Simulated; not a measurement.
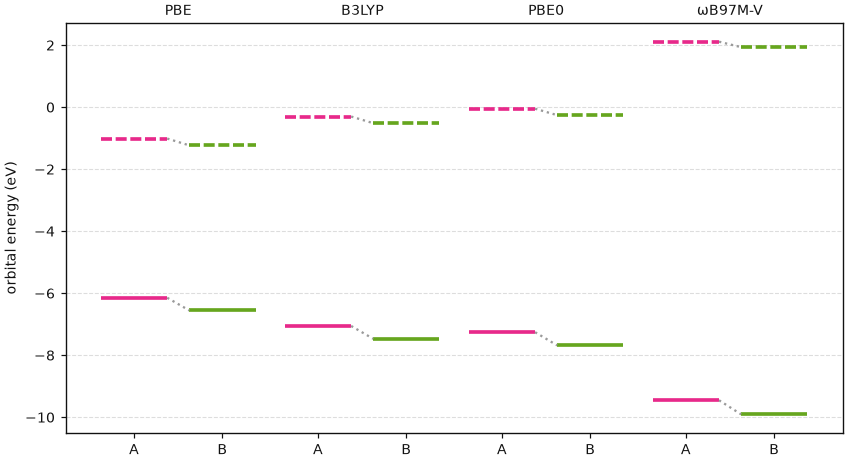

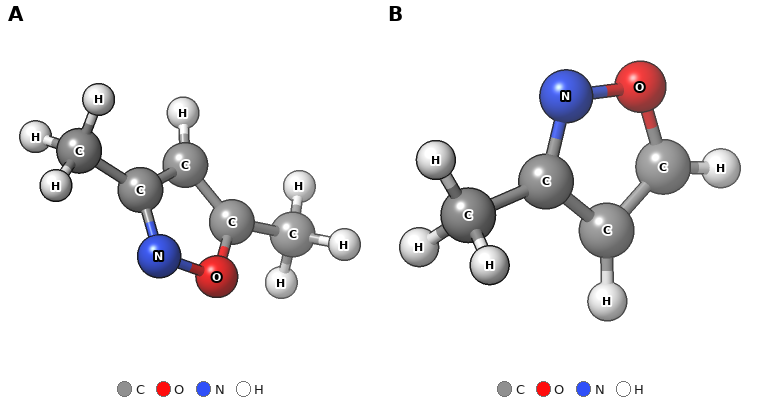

One change: A, C₅H₇NO (SMILES Cc1cc(C)on1), becomes B, C₄H₅NO (SMILES Cc1ccon1). CH₃ on C is replaced by H. HOMO (solid) and LUMO (dashed) computed in def2-TZVPP at PBE0-D4/def2-TZVP geometries, both minima by their frequencies, gas phase. Empty levels above zero depend strongly on the basis.

Question: What does the change do to HOMO and LUMO?

Answer: PBE: the HOMO falls by 0.41 eV, the LUMO falls by 0.22 eV, and the separation goes from 5.13 to 5.32 eV. B3LYP: the HOMO falls by 0.41 eV, the LUMO falls by 0.21 eV, and the separation goes from 6.75 to 6.95 eV. PBE0: the HOMO falls by 0.43 eV, the LUMO falls by 0.21 eV, and the separation goes from 7.21 to 7.43 eV. ωB97M-V: the HOMO falls by 0.45 eV, the LUMO falls by 0.18 eV, and the separation goes from 11.57 to 11.84 eV.

Question: Do the functionals agree on the effect?

Answer: They agree on the direction for both levels; the HOMO shift lies between −0.45 and −0.41 eV and the LUMO shift between −0.22 and −0.18 eV, while the separations themselves differ by up to 6.5 eV between functionals.
